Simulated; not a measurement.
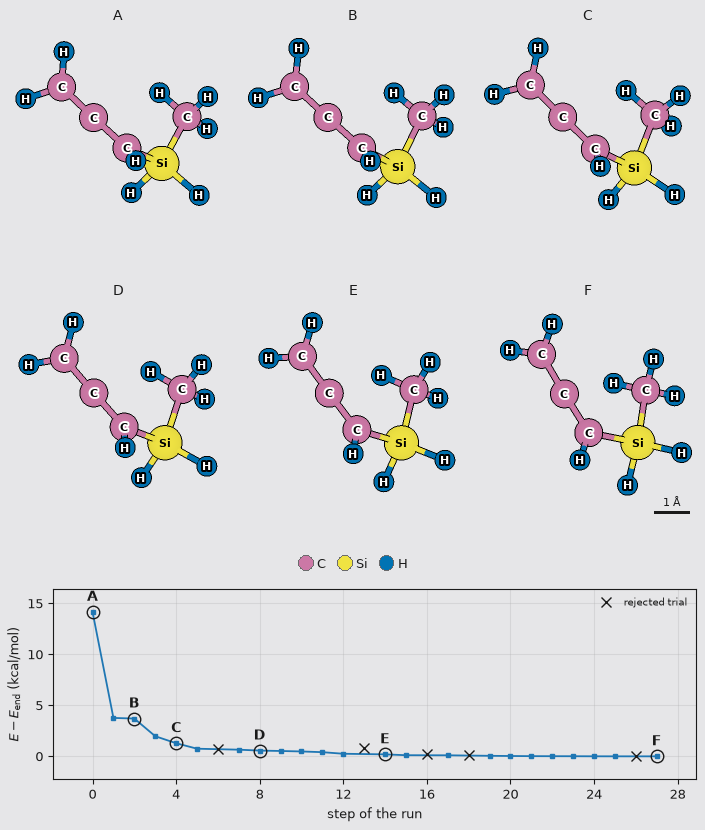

Frames of a relaxation of C$_{4}$H$_{8}$Si (coarse preliminary run), marked on the history of the run. A ball-and-stick model, seen at a tilt.

The start comes from a force field.

The calculation used RKS PBE-D4/def2-SVP. (force threshold 0.03 eV/Å; at most 200 steps)

Question: Describe the path.

Answer: The largest move after the best rigid fit is that of an H atom, 1.07 Å. By element the largest moves are H 1.07 Å, C 0.39 Å, Si 0.25 Å. Near-neighbour distances that change, for instance: C–Si 1.778 → 1.885 Å, C–H 1.028 → 1.108 Å, C–H 1.055 → 1.109 Å, C–C 1.280 → 1.319 Å. Bond angles that change, for instance: C–Si–C 116.8° → 110.4°, C–C–H 126.7° → 121.2°, C–Si–H 104.1° → 108.9°. Among other motions, groups turn about C–Si by about 55°. Over 22 accepted moves (27 points after the start) the energy falls by 14.2 kcal/mol. The largest force component goes from 3.1 to 0.022 eV/Å. The line search rejected the trial steps at points 6, 13, 16, 18, 26 of the run, counted from 0. The forces were under the threshold at step 20 (counted from 0), but the run went on from there. Cost: 26 s on 4 threads of AMD EPYC 7B13 (shared host). From step 0 to 2: an H atom moves most (0.12 Å), energy −10.5 kcal/mol. From step 2 to 4: an H atom moves most (0.23 Å), energy −2.42 kcal/mol. From step 4 to 8: an H atom moves most (0.31 Å), energy −0.72 kcal/mol. From step 8 to 14: an H atom moves most (0.29 Å), energy −0.37 kcal/mol. From step 14 to 27: an H atom moves most (0.36 Å), energy −0.20 kcal/mol.

```tsv
step	E − E(0), kcal/mol	largest force component, eV/Å	note
0	0.00	3.0867	
1	-10.41	1.1426	
2	-10.47	1.3324	
3	-12.20	0.4673	
4	-12.89	0.2353	
5	-13.43	0.0595	
6	-13.41	0.0769	rejected
7	-13.52	0.0346	
8	-13.61	0.1179	
9	-13.65	0.1613	
10	-13.70	0.1799	
11	-13.77	0.1598	
12	-13.92	0.1085	
13	-13.35	0.4919	rejected
14	-13.98	0.0607	
15	-14.07	0.0558	
16	-13.98	0.2798	rejected
17	-14.07	0.1243	
18	-14.03	0.1908	rejected
19	-14.12	0.0677	
20	-14.14	0.0131	
21	-14.16	0.0335	
22	-14.16	0.0606	
23	-14.17	0.0631	
24	-14.17	0.0267	
25	-14.18	0.0248	
26	-14.16	0.0607	rejected
27	-14.18	0.0221
```
